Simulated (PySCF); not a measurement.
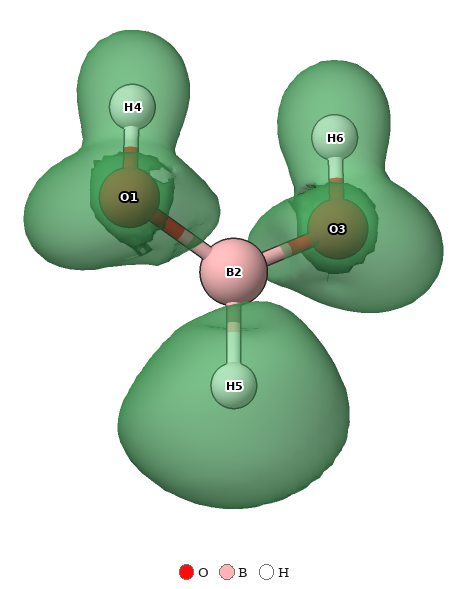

Figure 1: BH$_{3}$O$_{2}$. Isosurface of the ELF at 0.75 (green), seen at a tilt. Only the valence region is drawn (cores and ρ < 0.01 e/Å³ removed).

Geometry: PBE0-D3(BJ)/def2-SVP.

Level of theory: PBE0/pcSseg-2, SCF density, gas phase, non-relativistic (PySCF 2.14.0).

```xyz
6

O     1.0422   -0.0384   -0.6414
B    -0.0305   -0.5353    0.0284
O    -0.9970    0.2105    0.6250
H     1.0945    0.9221   -0.6801
H    -0.1333   -1.7338    0.0993
H    -0.8861    1.1641    0.5509
```

Question: What do the ELF domains correspond to?

Answer: The surface consists of one region around a hydrogen nucleus and two joined regions spread over several atoms (H, O), in which their bonds and any lone pairs are merged.

Values along some short contacts:
B–O (1.36 Å): the ELF peaks at about 0.90 between the atoms: a short, strongly polar bond. O–H (0.96 Å): the ELF climbs to about 1 towards the hydrogen, as it does in any bond to H (an ordinary covalent bond to hydrogen).

The PBE0/pcSseg-2 NMR shielding run behind this (6 atoms in its input) took 12 s on one thread of Arm Neoverse N1, with a peak memory of 0.6 GiB. The host was shared, so the time is rough.
